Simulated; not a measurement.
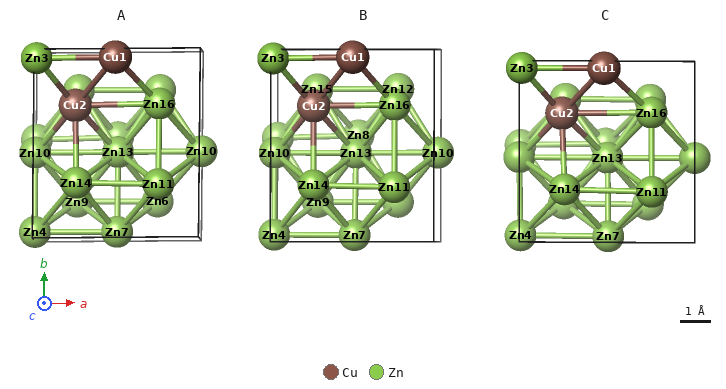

3 geometries from one relaxation of a crystal of Zn$_{7}$Cu (a generated structure, set up in P1) (coarse preliminary run), in shuffled order. A ball-and-stick model of the cell of the calculation, reduced to other axes, seen along the c axis. Lengths and directions refer to the drawn axes.

Case: elements placed on the bcc lattice with like neighbours, relaxed further on a centred mesh.

These are results of DFT PBE, scalar-relativistic, plane waves, PAW, not measurements. (plane-wave cutoff 420 eV; k-point mesh 4 × 3 × 4; occupations gaussian; smearing width 0.1 eV; no spin polarisation; cell and atoms relaxed; force threshold 0.04 eV/Å; at most 25 steps)

Put them in the order of the run, from the start to the converged end.

Answer. C, A, B. They are steps 0, 2, 9, at +0.482 eV per cell of the calculation, +90.3 meV per cell of the calculation relative to the last. The energy falls by 0.482 eV per cell of the calculation in 6 accepted moves (9 points after the start). The largest force component goes from 0.11 to 0.014 eV/Å. Pressure: 1.13 GPa at the start and −0.08 GPa at the end. The line search rejected the trial steps at points 3, 6 of the run. The SCF was repeated once at an unchanged geometry on a basis and grid sized afresh for the cell, which shifted the energy by less than 0.05 meV per cell of the calculation at most. A Cu atom moves most relative to the cell: 0.097 Å along [2 0 1]. By element the largest moves are Cu 0.097 Å, Zn 0.084 Å. The volume changes by −0.8 %, with a 5.930 → 5.512 Å (−7.1 %), b 6.131 → 6.497 Å (+6.0 %), c 6.363 → 6.392 Å (+0.5 %), α 85.6° → 85.7°, β 85.7° → 89.7°, γ 90.0° → 89.6°. Near-neighbour distances that change, for instance: Cu–Zn 3.156 → 2.829 Å, Cu–Zn 3.035 → 2.738 Å, Zn–Zn 3.078 → 2.785 Å, Zn–Zn 3.095 → 2.812 Å. The space group stays P1 (No. 1). Cost: 6.2 min on 4 threads of Arm Neoverse V2, on a shared host, peak memory 1.3 GiB.
